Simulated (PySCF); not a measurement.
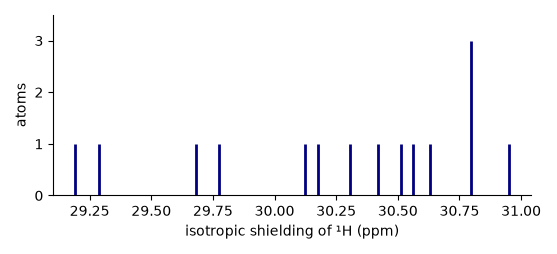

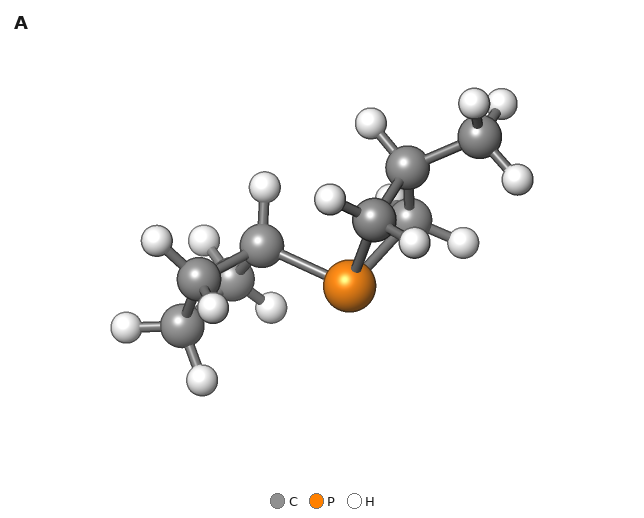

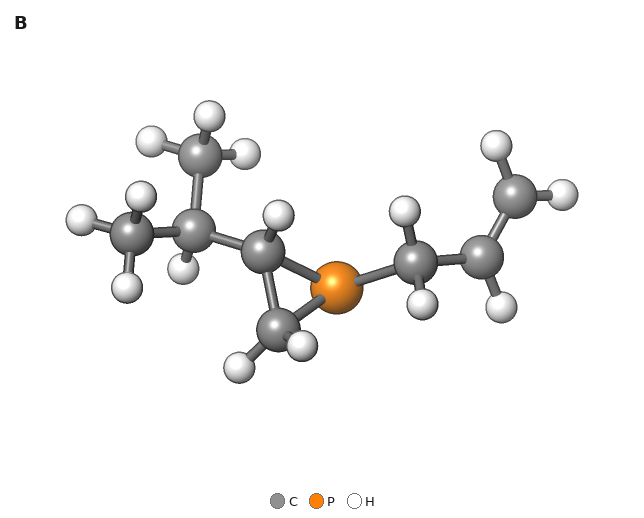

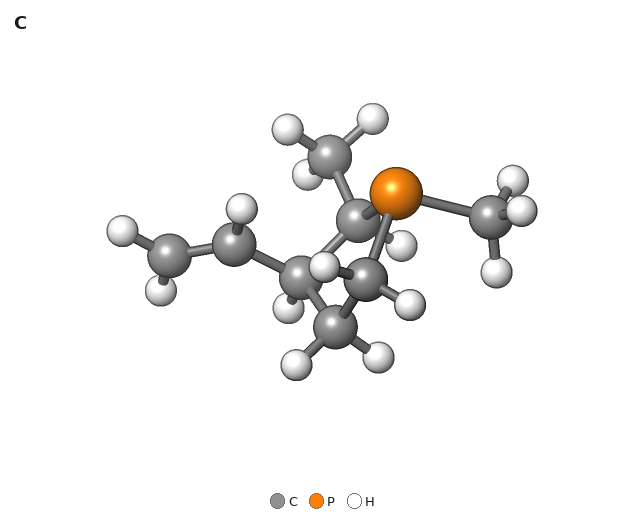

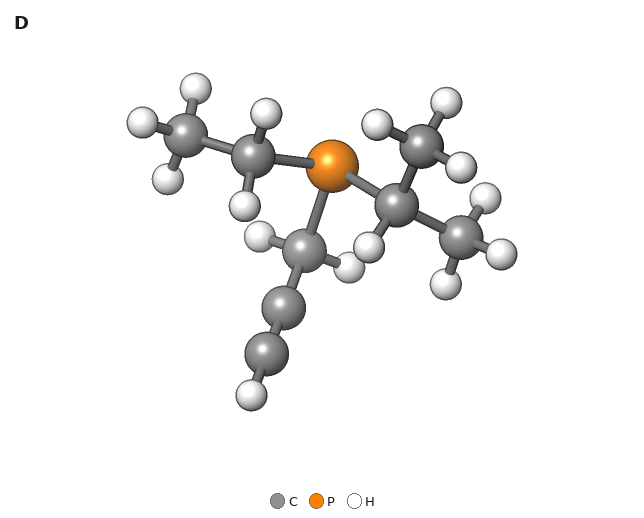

The sticks are computed shieldings of one of the molecules, for one fixed geometry (GFN2-xTB) with near-equal lines merged to their mean. Low shielding means a high chemical shift. Method: GIAO PBE0/pcSseg-1 NMR shielding, non-relativistic, gas phase (PySCF 2.14.0).

### Which molecule gives this pattern?

D, `C#CCP(CC)C(C)C`. Its 15 H atoms give lines at 29.19, 29.29, 29.68, 29.77, 30.12, 30.18, 30.30, 30.42, 30.51, 30.56, 30.63, 30.80 (3 atoms), 30.95 ppm.

The geometry is semi-empirical. Around P such bond lengths and angles can be off by a tenth of an ångström or more and by several degrees, and values that hang on the shape move with them.

Run times: 4 timed runs behind this (PBE0/pcSseg-1 NMR shielding; inputs of 24 atoms) needed 2.2 to 2.6 min of wall time each, on one thread (processor not recorded).
